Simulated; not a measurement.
Molecular dynamics, with input and output: WH5ClF2 (part 1 of 3)

System: WH5ClF2.
Method: RKS PBE-D4/def2-SVP.

It belongs to a series of runs on one base structure; here: dynamics from the highest image of the converged band. Figures and captions count atoms from 1; the log counts them from 0 in places.

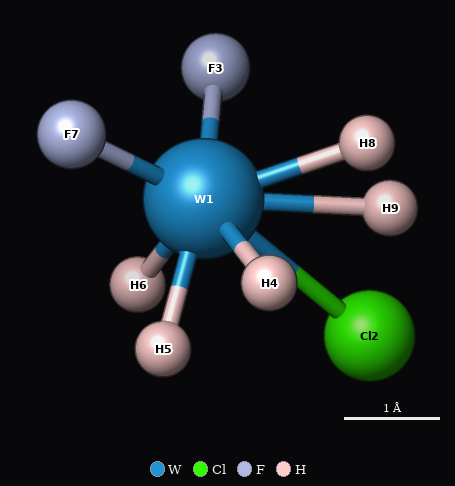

The input geometry (ball-and-stick view, seen at a tilt; atoms are numbered from 1 in the order of the input). Sticks mark near contacts.

### Input file
```yaml
crystal:
  periodic: [false, false, false]
  atoms:
    - { symbol: W, position_ang: [0.34968, 0.189959, -0.136188] }
    - { symbol: Cl, position_ang: [0.02537, -0.101701, 2.429215] }
    - { symbol: F, position_ang: [2.111958, -0.609921, -0.015653] }
    - { symbol: H, position_ang: [-0.728641, 1.487741, 0.192954] }
    - { symbol: H, position_ang: [-1.35305, 0.086434, -0.009293] }
    - { symbol: H, position_ang: [-0.188923, -1.339159, 0.268282] }
    - { symbol: F, position_ang: [0.200248, 0.326393, -1.963757] }
    - { symbol: H, position_ang: [1.239654, 1.477706, 0.827379] }
    - { symbol: H, position_ang: [0.915203, 1.025945, 1.576263] }
basis:
  gaussian: { orbitals: def2-SVP }
hamiltonian:
  xc: pbe
  dispersion: d4
md:
  timestep: 0.5
  n_steps: 200
  ensemble: nve
  temperature: 300.0
  initial_velocities: maxwell_boltzmann
  seed: 6258
```

Run on 2 threads of Intel Xeon (Granite Rapids), 32 GiB of memory available, shared host.

Run as:
```bash
dft run input.yaml --threads 2 --pin off --max-ram 3072MiB --backend cpu --events-out ev --progress --plain --runs-dir out
```

### What the program printed
```
Engine: dft, x86_64-unknown-linux-gnu
Functional definition: PBE
  parameter kappa = 0.804
  parameter beta = 0.06672455060314922
  exchange = pbe_x(kappa = kappa, mu = beta*pi^2/3)
  correlation = pbe_c(beta = beta)
1088 factors; their error is unknown
mean field evaluation 1: about -19843.2878 eV, gradient 4.4e1 eV
mean field evaluation 2: about -19762.5104 eV, gradient 2.2e2 eV
mean field evaluation 4: about -19845.6395 eV, gradient 2.5e1 eV
mean field evaluation 8: about -19846.7739 eV, gradient 3.5e-1 eV
mean field evaluation 16: about -19846.7098 eV, gradient 3.7e-4 eV
mean field -19846.70983829 eV, -729.3531339740 hartree, gradient 3.3e-5 eV, S^2 0.000000; 0 other end points of the search recorded, 0 dependent functions left out
the calculation of the forces begins
reference -19846.70990601 eV, -729.3531364627 hartree; 27, 27 occupied and 76, 76 virtual orbitals, 1088 factors
md step     0: t =     0.00 fs  T =   300.0 K  F+E_penalty+E_count = -19846.90378739 eV  E_kin = 0.271446 eV  conserved = -19846.63234139 eV  (30 SCF iters)
these checks for a lower state are left out or cut short: starts, cluster_reference, orbital_swaps, neighbouring_geometries, increment
1088 factors; their error is unknown
mean field -19846.70675251 eV, -729.3530205736 hartree, gradient 1.4e-5 eV, S^2 0.000000; 0 other end points of the search recorded, 0 dependent functions left out
the calculation of the forces begins
reference -19846.70682021 eV, -729.3530230616 hartree; 27, 27 occupied and 76, 76 virtual orbitals, 1088 factors
md step     1: t =     0.50 fs  T =   296.8 K  F+E_penalty+E_count = -19846.90088627 eV  E_kin = 0.268547 eV  conserved = -19846.63233917 eV  (35 SCF iters, 9 dispersion substeps)
[... from here on the SCF iterations and repeated set-up lines of each step are left out, up to the last step ...]
md step     2: t =     1.00 fs  T =   287.0 K  F+E_penalty+E_count = -19846.89196140 eV  E_kin = 0.259678 eV  conserved = -19846.63228332 eV  (34 SCF iters, 9 dispersion substeps)
md step     3: t =     1.50 fs  T =   271.7 K  F+E_penalty+E_count = -19846.87798617 eV  E_kin = 0.245811 eV  conserved = -19846.63217560 eV  (34 SCF iters, 9 dispersion substeps)
md step     4: t =     2.00 fs  T =   252.8 K  F+E_penalty+E_count = -19846.86072907 eV  E_kin = 0.228699 eV  conserved = -19846.63203056 eV  (34 SCF iters, 9 dispersion substeps)
md step     5: t =     2.50 fs  T =   232.8 K  F+E_penalty+E_count = -19846.84251144 eV  E_kin = 0.210635 eV  conserved = -19846.63187672 eV  (34 SCF iters, 9 dispersion substeps)
md step     6: t =     3.00 fs  T =   214.4 K  F+E_penalty+E_count = -19846.82577501 eV  E_kin = 0.194027 eV  conserved = -19846.63174771 eV  (34 SCF iters, 9 dispersion substeps)
md step     7: t =     3.50 fs  T =   199.9 K  F+E_penalty+E_count = -19846.81255795 eV  E_kin = 0.180884 eV  conserved = -19846.63167366 eV  (33 SCF iters, 9 dispersion substeps)
md step     8: t =     4.00 fs  T =   190.5 K  F+E_penalty+E_count = -19846.80402612 eV  E_kin = 0.172354 eV  conserved = -19846.63167186 eV  (32 SCF iters, 9 dispersion substeps)
md step     9: t =     4.50 fs  T =   186.2 K  F+E_penalty+E_count = -19846.80021530 eV  E_kin = 0.168476 eV  conserved = -19846.63173898 eV  (34 SCF iters, 9 dispersion substeps)
md step    10: t =     5.00 fs  T =   185.9 K  F+E_penalty+E_count = -19846.80008066 eV  E_kin = 0.168228 eV  conserved = -19846.63185309 eV  (34 SCF iters, 9 dispersion substeps)
md step    11: t =     5.50 fs  T =   187.7 K  F+E_penalty+E_count = -19846.80182872 eV  E_kin = 0.169847 eV  conserved = -19846.63198201 eV  (34 SCF iters, 9 dispersion substeps)
md step    12: t =     6.00 fs  T =   189.3 K  F+E_penalty+E_count = -19846.80340852 eV  E_kin = 0.171314 eV  conserved = -19846.63209444 eV  (34 SCF iters, 9 dispersion substeps)
md step    13: t =     6.50 fs  T =   188.8 K  F+E_penalty+E_count = -19846.80299783 eV  E_kin = 0.170830 eV  conserved = -19846.63216825 eV  (34 SCF iters, 9 dispersion substeps)
md step    14: t =     7.00 fs  T =   184.7 K  F+E_penalty+E_count = -19846.79935373 eV  E_kin = 0.167160 eV  conserved = -19846.63219403 eV  (33 SCF iters, 9 dispersion substeps)
md step    15: t =     7.50 fs  T =   176.6 K  F+E_penalty+E_count = -19846.79196999 eV  E_kin = 0.159795 eV  conserved = -19846.63217473 eV  (33 SCF iters, 9 dispersion substeps)
md step    16: t =     8.00 fs  T =   164.6 K  F+E_penalty+E_count = -19846.78105237 eV  E_kin = 0.148932 eV  conserved = -19846.63212033 eV  (33 SCF iters, 9 dispersion substeps)
md step    17: t =     8.50 fs  T =   149.6 K  F+E_penalty+E_count = -19846.76737301 eV  E_kin = 0.135329 eV  conserved = -19846.63204384 eV  (31 SCF iters, 9 dispersion substeps)
md step    18: t =     9.00 fs  T =   132.7 K  F+E_penalty+E_count = -19846.75207005 eV  E_kin = 0.120111 eV  conserved = -19846.63195900 eV  (33 SCF iters, 9 dispersion substeps)
md step    19: t =     9.50 fs  T =   115.6 K  F+E_penalty+E_count = -19846.73644219 eV  E_kin = 0.104566 eV  conserved = -19846.63187655 eV  (33 SCF iters, 9 dispersion substeps)
md step    20: t =    10.00 fs  T =    99.4 K  F+E_penalty+E_count = -19846.72177555 eV  E_kin = 0.089972 eV  conserved = -19846.63180396 eV  (33 SCF iters, 9 dispersion substeps)
md step    21: t =    10.50 fs  T =    85.6 K  F+E_penalty+E_count = -19846.70921401 eV  E_kin = 0.077467 eV  conserved = -19846.63174661 eV  (33 SCF iters, 9 dispersion substeps)
md step    22: t =    11.00 fs  T =    75.1 K  F+E_penalty+E_count = -19846.69966973 eV  E_kin = 0.067962 eV  conserved = -19846.63170764 eV  (34 SCF iters, 9 dispersion substeps)
md step    23: t =    11.50 fs  T =    68.6 K  F+E_penalty+E_count = -19846.69376851 eV  E_kin = 0.062080 eV  conserved = -19846.63168858 eV  (34 SCF iters, 9 dispersion substeps)
md step    24: t =    12.00 fs  T =    66.5 K  F+E_penalty+E_count = -19846.69182051 eV  E_kin = 0.060130 eV  conserved = -19846.63169005 eV  (33 SCF iters, 9 dispersion substeps)
md step    25: t =    12.50 fs  T =    68.6 K  F+E_penalty+E_count = -19846.69380832 eV  E_kin = 0.062096 eV  conserved = -19846.63171191 eV  (33 SCF iters, 9 dispersion substeps)
md step    26: t =    13.00 fs  T =    74.8 K  F+E_penalty+E_count = -19846.69938880 eV  E_kin = 0.067635 eV  conserved = -19846.63175337 eV  (33 SCF iters, 9 dispersion substeps)
md step    27: t =    13.50 fs  T =    84.1 K  F+E_penalty+E_count = -19846.70790884 eV  E_kin = 0.076096 eV  conserved = -19846.63181256 eV  (34 SCF iters, 9 dispersion substeps)
md step    28: t =    14.00 fs  T =    95.7 K  F+E_penalty+E_count = -19846.71843975 eV  E_kin = 0.086554 eV  conserved = -19846.63188608 eV  (34 SCF iters, 9 dispersion substeps)
md step    29: t =    14.50 fs  T =   108.2 K  F+E_penalty+E_count = -19846.72983790 eV  E_kin = 0.097870 eV  conserved = -19846.63196823 eV  (34 SCF iters, 9 dispersion substeps)
md step    30: t =    15.00 fs  T =   120.2 K  F+E_penalty+E_count = -19846.74084099 eV  E_kin = 0.108791 eV  conserved = -19846.63205045 eV  (34 SCF iters, 9 dispersion substeps)
md step    31: t =    15.50 fs  T =   130.5 K  F+E_penalty+E_count = -19846.75020691 eV  E_kin = 0.118085 eV  conserved = -19846.63212178 eV  (34 SCF iters, 9 dispersion substeps)
md step    32: t =    16.00 fs  T =   137.8 K  F+E_penalty+E_count = -19846.75689139 eV  E_kin = 0.124722 eV  conserved = -19846.63216894 eV  (34 SCF iters, 9 dispersion substeps)
md step    33: t =    16.50 fs  T =   141.5 K  F+E_penalty+E_count = -19846.76024996 eV  E_kin = 0.128070 eV  conserved = -19846.63217959 eV  (34 SCF iters, 9 dispersion substeps)
md step    34: t =    17.00 fs  T =   141.6 K  F+E_penalty+E_count = -19846.76022333 eV  E_kin = 0.128078 eV  conserved = -19846.63214559 eV  (34 SCF iters, 9 dispersion substeps)
md step    35: t =    17.50 fs  T =   138.6 K  F+E_penalty+E_count = -19846.75745009 eV  E_kin = 0.125382 eV  conserved = -19846.63206760 eV  (34 SCF iters, 9 dispersion substeps)
md step    36: t =    18.00 fs  T =   134.0 K  F+E_penalty+E_count = -19846.75324083 eV  E_kin = 0.121283 eV  conserved = -19846.63195827 eV  (31 SCF iters, 9 dispersion substeps)
md step    37: t =    18.50 fs  T =   129.9 K  F+E_penalty+E_count = -19846.74936955 eV  E_kin = 0.117528 eV  conserved = -19846.63184189 eV  (34 SCF iters, 9 dispersion substeps)
md step    38: t =    19.00 fs  T =   128.1 K  F+E_penalty+E_count = -19846.74769159 eV  E_kin = 0.115942 eV  conserved = -19846.63174910 eV  (35 SCF iters, 9 dispersion substeps)
md step    39: t =    19.50 fs  T =   130.4 K  F+E_penalty+E_count = -19846.74967131 eV  E_kin = 0.117964 eV  conserved = -19846.63170735 eV  (34 SCF iters, 9 dispersion substeps)
md step    40: t =    20.00 fs  T =   137.3 K  F+E_penalty+E_count = -19846.75596366 eV  E_kin = 0.124233 eV  conserved = -19846.63173096 eV  (34 SCF iters, 9 dispersion substeps)
md step    41: t =    20.50 fs  T =   148.5 K  F+E_penalty+E_count = -19846.76619857 eV  E_kin = 0.134384 eV  conserved = -19846.63181500 eV  (34 SCF iters, 9 dispersion substeps)
md step    42: t =    21.00 fs  T =   162.6 K  F+E_penalty+E_count = -19846.77905467 eV  E_kin = 0.147117 eV  conserved = -19846.63193741 eV  (34 SCF iters, 9 dispersion substeps)
md step    43: t =    21.50 fs  T =   177.4 K  F+E_penalty+E_count = -19846.79259608 eV  E_kin = 0.160529 eV  conserved = -19846.63206691 eV  (34 SCF iters, 9 dispersion substeps)
md step    44: t =    22.00 fs  T =   190.7 K  F+E_penalty+E_count = -19846.80475151 eV  E_kin = 0.172578 eV  conserved = -19846.63217367 eV  (34 SCF iters, 9 dispersion substeps)
md step    45: t =    22.50 fs  T =   200.6 K  F+E_penalty+E_count = -19846.81377672 eV  E_kin = 0.181539 eV  conserved = -19846.63223770 eV  (35 SCF iters, 9 dispersion substeps)
md step    46: t =    23.00 fs  T =   205.9 K  F+E_penalty+E_count = -19846.81857437 eV  E_kin = 0.186322 eV  conserved = -19846.63225192 eV  (34 SCF iters, 9 dispersion substeps)
md step    47: t =    23.50 fs  T =   206.2 K  F+E_penalty+E_count = -19846.81881806 eV  E_kin = 0.186598 eV  conserved = -19846.63222040 eV  (34 SCF iters, 9 dispersion substeps)
md step    48: t =    24.00 fs  T =   202.0 K  F+E_penalty+E_count = -19846.81490009 eV  E_kin = 0.182745 eV  conserved = -19846.63215530 eV  (34 SCF iters, 9 dispersion substeps)
md step    49: t =    24.50 fs  T =   194.2 K  F+E_penalty+E_count = -19846.80775895 eV  E_kin = 0.175688 eV  conserved = -19846.63207144 eV  (34 SCF iters, 9 dispersion substeps)
md step    50: t =    25.00 fs  T =   184.2 K  F+E_penalty+E_count = -19846.79865673 eV  E_kin = 0.166675 eV  conserved = -19846.63198170 eV  (34 SCF iters, 9 dispersion substeps)
md step    51: t =    25.50 fs  T =   173.6 K  F+E_penalty+E_count = -19846.78896510 eV  E_kin = 0.157067 eV  conserved = -19846.63189800 eV  (34 SCF iters, 9 dispersion substeps)
md step    52: t =    26.00 fs  T =   163.7 K  F+E_penalty+E_count = -19846.77998241 eV  E_kin = 0.148154 eV  conserved = -19846.63182815 eV  (35 SCF iters, 9 dispersion substeps)
md step    53: t =    26.50 fs  T =   155.9 K  F+E_penalty+E_count = -19846.77280326 eV  E_kin = 0.141026 eV  conserved = -19846.63177702 eV  (35 SCF iters, 9 dispersion substeps)
md step    54: t =    27.00 fs  T =   150.8 K  F+E_penalty+E_count = -19846.76823413 eV  E_kin = 0.136487 eV  conserved = -19846.63174702 eV  (34 SCF iters, 9 dispersion substeps)
md step    55: t =    27.50 fs  T =   149.2 K  F+E_penalty+E_count = -19846.76674834 eV  E_kin = 0.135009 eV  conserved = -19846.63173913 eV  (32 SCF iters, 9 dispersion substeps)
md step    56: t =    28.00 fs  T =   151.1 K  F+E_penalty+E_count = -19846.76846889 eV  E_kin = 0.136716 eV  conserved = -19846.63175285 eV  (35 SCF iters, 9 dispersion substeps)
md step    57: t =    28.50 fs  T =   156.3 K  F+E_penalty+E_count = -19846.77317325 eV  E_kin = 0.141386 eV  conserved = -19846.63178694 eV  (35 SCF iters, 9 dispersion substeps)
md step    58: t =    29.00 fs  T =   164.1 K  F+E_penalty+E_count = -19846.78031411 eV  E_kin = 0.148475 eV  conserved = -19846.63183908 eV  (35 SCF iters, 9 dispersion substeps)
md step    59: t =    29.50 fs  T =   173.7 K  F+E_penalty+E_count = -19846.78905781 eV  E_kin = 0.157152 eV  conserved = -19846.63190613 eV  (35 SCF iters, 9 dispersion substeps)
md step    60: t =    30.00 fs  T =   183.9 K  F+E_penalty+E_count = -19846.79834270 eV  E_kin = 0.166360 eV  conserved = -19846.63198286 eV  (35 SCF iters, 9 dispersion substeps)
md step    61: t =    30.50 fs  T =   193.3 K  F+E_penalty+E_count = -19846.80696704 eV  E_kin = 0.174905 eV  conserved = -19846.63206191 eV  (35 SCF iters, 9 dispersion substeps)
md step    62: t =    31.00 fs  T =   200.7 K  F+E_penalty+E_count = -19846.81371116 eV  E_kin = 0.181578 eV  conserved = -19846.63213330 eV  (34 SCF iters, 9 dispersion substeps)
md step    63: t =    31.50 fs  T =   204.8 K  F+E_penalty+E_count = -19846.81749780 eV  E_kin = 0.185313 eV  conserved = -19846.63218506 eV  (35 SCF iters, 9 dispersion substeps)
md step    64: t =    32.00 fs  T =   204.9 K  F+E_penalty+E_count = -19846.81758101 eV  E_kin = 0.185377 eV  conserved = -19846.63220433 eV  (35 SCF iters, 9 dispersion substeps)
md step    65: t =    32.50 fs  T =   200.7 K  F+E_penalty+E_count = -19846.81374043 eV  E_kin = 0.181559 eV  conserved = -19846.63218106 eV  (35 SCF iters, 9 dispersion substeps)
md step    66: t =    33.00 fs  T =   192.7 K  F+E_penalty+E_count = -19846.80643252 eV  E_kin = 0.174322 eV  conserved = -19846.63211074 eV  (34 SCF iters, 9 dispersion substeps)
md step    67: t =    33.50 fs  T =   182.2 K  F+E_penalty+E_count = -19846.79684265 eV  E_kin = 0.164843 eV  conserved = -19846.63199956 eV  (33 SCF iters, 9 dispersion substeps)
md step    68: t =    34.00 fs  T =   171.2 K  F+E_penalty+E_count = -19846.78677578 eV  E_kin = 0.154910 eV  conserved = -19846.63186592 eV  (34 SCF iters, 9 dispersion substeps)
md step    69: t =    34.50 fs  T =   162.0 K  F+E_penalty+E_count = -19846.77836149 eV  E_kin = 0.146623 eV  conserved = -19846.63173832 eV  (34 SCF iters, 9 dispersion substeps)
md step    70: t =    35.00 fs  T =   156.9 K  F+E_penalty+E_count = -19846.77360889 eV  E_kin = 0.141960 eV  conserved = -19846.63164873 eV  (34 SCF iters, 9 dispersion substeps)
md step    71: t =    35.50 fs  T =   157.3 K  F+E_penalty+E_count = -19846.77391769 eV  E_kin = 0.142296 eV  conserved = -19846.63162205 eV  (34 SCF iters, 9 dispersion substeps)
md step    72: t =    36.00 fs  T =   163.6 K  F+E_penalty+E_count = -19846.77969883 eV  E_kin = 0.148032 eV  conserved = -19846.63166730 eV  (34 SCF iters, 9 dispersion substeps)
md step    73: t =    36.50 fs  T =   175.1 K  F+E_penalty+E_count = -19846.79023832 eV  E_kin = 0.158464 eV  conserved = -19846.63177398 eV  (34 SCF iters, 9 dispersion substeps)
md step    74: t =    37.00 fs  T =   190.0 K  F+E_penalty+E_count = -19846.80385699 eV  E_kin = 0.171941 eV  conserved = -19846.63191564 eV  (31 SCF iters, 9 dispersion substeps)
md step    75: t =    37.50 fs  T =   205.8 K  F+E_penalty+E_count = -19846.81831128 eV  E_kin = 0.186251 eV  conserved = -19846.63205992 eV  (34 SCF iters, 9 dispersion substeps)
md step    76: t =    38.00 fs  T =   220.1 K  F+E_penalty+E_count = -19846.83129448 eV  E_kin = 0.199117 eV  conserved = -19846.63217737 eV  (34 SCF iters, 9 dispersion substeps)
md step    77: t =    38.50 fs  T =   230.6 K  F+E_penalty+E_count = -19846.84089110 eV  E_kin = 0.208642 eV  conserved = -19846.63224960 eV  (34 SCF iters, 9 dispersion substeps)
md step    78: t =    39.00 fs  T =   236.1 K  F+E_penalty+E_count = -19846.84587339 eV  E_kin = 0.213602 eV  conserved = -19846.63227106 eV  (34 SCF iters, 9 dispersion substeps)
md step    79: t =    39.50 fs  T =   236.0 K  F+E_penalty+E_count = -19846.84580611 eV  E_kin = 0.213560 eV  conserved = -19846.63224602 eV  (34 SCF iters, 9 dispersion substeps)
md step    80: t =    40.00 fs  T =   230.8 K  F+E_penalty+E_count = -19846.84099001 eV  E_kin = 0.208804 eV  conserved = -19846.63218588 eV  (34 SCF iters, 9 dispersion substeps)
md step    81: t =    40.50 fs  T =   221.3 K  F+E_penalty+E_count = -19846.83229782 eV  E_kin = 0.200194 eV  conserved = -19846.63210382 eV  (34 SCF iters, 9 dispersion substeps)
md step    82: t =    41.00 fs  T =   208.8 K  F+E_penalty+E_count = -19846.82096900 eV  E_kin = 0.188956 eV  conserved = -19846.63201283 eV  (35 SCF iters, 9 dispersion substeps)
md step    83: t =    41.50 fs  T =   195.0 K  F+E_penalty+E_count = -19846.80840599 eV  E_kin = 0.176482 eV  conserved = -19846.63192382 eV  (34 SCF iters, 9 dispersion substeps)
md step    84: t =    42.00 fs  T =   181.4 K  F+E_penalty+E_count = -19846.79599960 eV  E_kin = 0.164155 eV  conserved = -19846.63184497 eV  (34 SCF iters, 9 dispersion substeps)
md step    85: t =    42.50 fs  T =   169.3 K  F+E_penalty+E_count = -19846.78499376 eV  E_kin = 0.153212 eV  conserved = -19846.63178211 eV  (34 SCF iters, 9 dispersion substeps)
md step    86: t =    43.00 fs  T =   159.9 K  F+E_penalty+E_count = -19846.77638738 eV  E_kin = 0.144648 eV  conserved = -19846.63173893 eV  (34 SCF iters, 9 dispersion substeps)
md step    87: t =    43.50 fs  T =   153.8 K  F+E_penalty+E_count = -19846.77086872 eV  E_kin = 0.139151 eV  conserved = -19846.63171781 eV  (34 SCF iters, 9 dispersion substeps)
md step    88: t =    44.00 fs  T =   151.5 K  F+E_penalty+E_count = -19846.76877446 eV  E_kin = 0.137055 eV  conserved = -19846.63171993 eV  (34 SCF iters, 9 dispersion substeps)
md step    89: t =    44.50 fs  T =   152.9 K  F+E_penalty+E_count = -19846.77006995 eV  E_kin = 0.138325 eV  conserved = -19846.63174534 eV  (34 SCF iters, 9 dispersion substeps)
md step    90: t =    45.00 fs  T =   157.6 K  F+E_penalty+E_count = -19846.77434914 eV  E_kin = 0.142556 eV  conserved = -19846.63179290 eV  (34 SCF iters, 9 dispersion substeps)
md step    91: t =    45.50 fs  T =   164.7 K  F+E_penalty+E_count = -19846.78085693 eV  E_kin = 0.148997 eV  conserved = -19846.63185990 eV  (34 SCF iters, 9 dispersion substeps)
md step    92: t =    46.00 fs  T =   173.1 K  F+E_penalty+E_count = -19846.78853874 eV  E_kin = 0.156598 eV  conserved = -19846.63194114 eV  (34 SCF iters, 9 dispersion substeps)
md step    93: t =    46.50 fs  T =   181.4 K  F+E_penalty+E_count = -19846.79612661 eV  E_kin = 0.164097 eV  conserved = -19846.63202913 eV  (31 SCF iters, 9 dispersion substeps)
md step    94: t =    47.00 fs  T =   188.1 K  F+E_penalty+E_count = -19846.80226572 eV  E_kin = 0.170153 eV  conserved = -19846.63211320 eV  (34 SCF iters, 9 dispersion substeps)
md step    95: t =    47.50 fs  T =   191.8 K  F+E_penalty+E_count = -19846.80568532 eV  E_kin = 0.173505 eV  conserved = -19846.63218028 eV  (34 SCF iters, 9 dispersion substeps)
md step    96: t =    48.00 fs  T =   191.4 K  F+E_penalty+E_count = -19846.80540430 eV  E_kin = 0.173188 eV  conserved = -19846.63221667 eV  (34 SCF iters, 9 dispersion substeps)
md step    97: t =    48.50 fs  T =   186.5 K  F+E_penalty+E_count = -19846.80094520 eV  E_kin = 0.168735 eV  conserved = -19846.63221018 eV  (34 SCF iters, 9 dispersion substeps)
md step    98: t =    49.00 fs  T =   177.2 K  F+E_penalty+E_count = -19846.79251411 eV  E_kin = 0.160360 eV  conserved = -19846.63215435 eV  (34 SCF iters, 9 dispersion substeps)
md step    99: t =    49.50 fs  T =   164.7 K  F+E_penalty+E_count = -19846.78108591 eV  E_kin = 0.149033 eV  conserved = -19846.63205281 eV  (34 SCF iters, 9 dispersion substeps)
md step   100: t =    50.00 fs  T =   150.8 K  F+E_penalty+E_count = -19846.76833472 eV  E_kin = 0.136413 eV  conserved = -19846.63192124 eV  (34 SCF iters, 9 dispersion substeps)
md step   101: t =    50.50 fs  T =   137.7 K  F+E_penalty+E_count = -19846.75637868 eV  E_kin = 0.124592 eV  conserved = -19846.63178629 eV  (34 SCF iters, 9 dispersion substeps)
```

Timing: the PBE-D4/def2-SVP dynamics run behind this (9 atoms in its input) took 3.9 min of wall time on 2 threads of Intel Xeon 6975P-C (Granite Rapids). The machine was shared, and the program was a development build.
